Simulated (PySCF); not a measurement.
**C⁻: atomic calculation**

System: C⁻, configuration 1s2 2s2 2p3, multiplicity 4.
Method: unrestricted BLYP, dyall-av3z, spin-free X2C-1e, Gaussian nucleus (PySCF).

## Input file
```python
from pyscf import gto, scf, dft, mp, cc
import basis_set_exchange as bse
mol = gto.M(atom="C 0 0 0", charge=-1, spin=3, symmetry="D2h",
            basis=gto.basis.parse(bse.get_basis("dyall-av3z", elements=["C"], fmt="nwchem")),
            nucmod="G")
mf = dft.UKS(mol, xc="BLYP").sfx2c1e()
mf.irrep_nelec = {'Ag': (2, 2), 'B1u': (1, 0), 'B2u': (1, 0), 'B3u': (1, 0)}
mf.kernel()
```

The script is an equivalent of what the driver set up; the driver started from orbitals of its own, so the log can be shorter than this script's would be, and it computed the properties (radii, ⟨L²⟩, response) afterwards. It held the occupations shell by shell, which the script's counts by irreducible representation don't always enforce.

## Output (extracts)
```
damping factor = 0
level_shift factor = 0
DIIS = <class 'pyscf.scf.diis.CDIIS'>
diis_start_cycle = 1
diis_space = 10
diis_damp = 0
SCF conv_tol = 1e-09
SCF conv_tol_grad = None
number electrons alpha = 5  beta = 2
XC functionals = BLYP
    A. D. Becke.,  Phys. Rev. A 38, 3098 (1988)
    C. Lee, W. Yang, and R. G. Parr.,  Phys. Rev. B 37, 785 (1988)
    B. Miehlich, A. Savin, H. Stoll, and H. Preuss.,  Chem. Phys. Lett. 157, 200 (1989)
cycle= 1 E= -37.9037524013834  delta_E= -0.000385  |g|= 0.099  |ddm|= 0.411
cycle= 2 E= -37.8606726902405  delta_E= 0.0431  |g|= 0.251  |ddm|= 0.443
cycle= 3 E= -37.9125675345812  delta_E= -0.0519  |g|= 0.0509  |ddm|= 0.193
cycle= 4 E= -37.9155437709599  delta_E= -0.00298  |g|= 0.00162  |ddm|= 0.0853
cycle= 5 E= -37.915545689398  delta_E= -1.92e-06  |g|= 0.000559  |ddm|= 0.00111
cycle= 6 E= -37.9155460070663  delta_E= -3.18e-07  |g|= 5.98e-05  |ddm|= 0.000764
cycle= 7 E= -37.9155460106907  delta_E= -3.62e-09  |g|= 4.49e-07  |ddm|= 9.01e-05
cycle= 8 E= -37.9155460106908  delta_E= -1.35e-13  |g|= 6.78e-08  |ddm|= 3.08e-07
converged SCF energy = -37.9155460106908  <S^2> = 3.753889  2S+1 = 4.001944
```

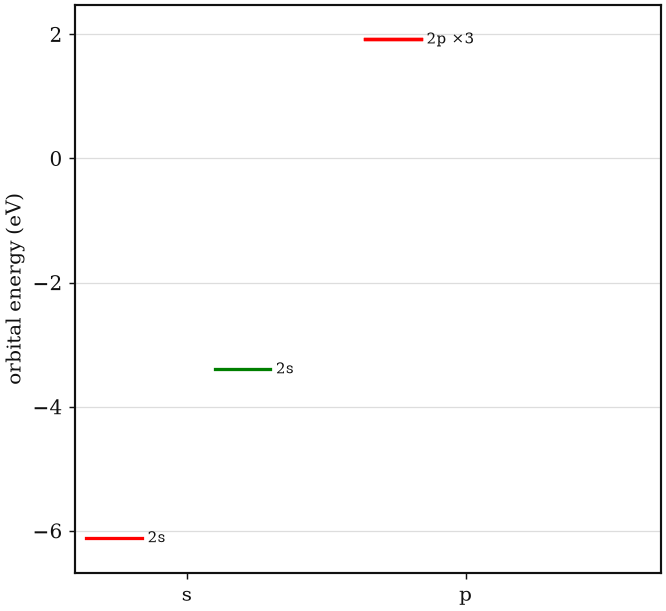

Figure 1. Orbital energies of the mean field, from the top down to −6.12 eV, by angular momentum, α spin at the left of each column and β at the right; ×n counts the orbitals under one label. The highest filled orbital is 2p α at 1.92 eV, the lowest empty one p β at 3.52 eV. A filled level above zero isn't a property of the atom (see the remarks).

## Summary

```tsv
quantity	value
outcome	converged; a filled orbital lies above zero
total energy	−37.915546 hartree
⟨S²⟩	3.754
SCF iterations	8
hardware	1 CPU thread, shared host
CPU time	0.92 s (integrals apart)
```

## Remarks

The highest filled orbital (2p, 1.92 eV) lies above zero. That is common for anions, where the functional's self-interaction leaves the outer electrons unbound; only the finite basis holds them, so such levels depend on it.
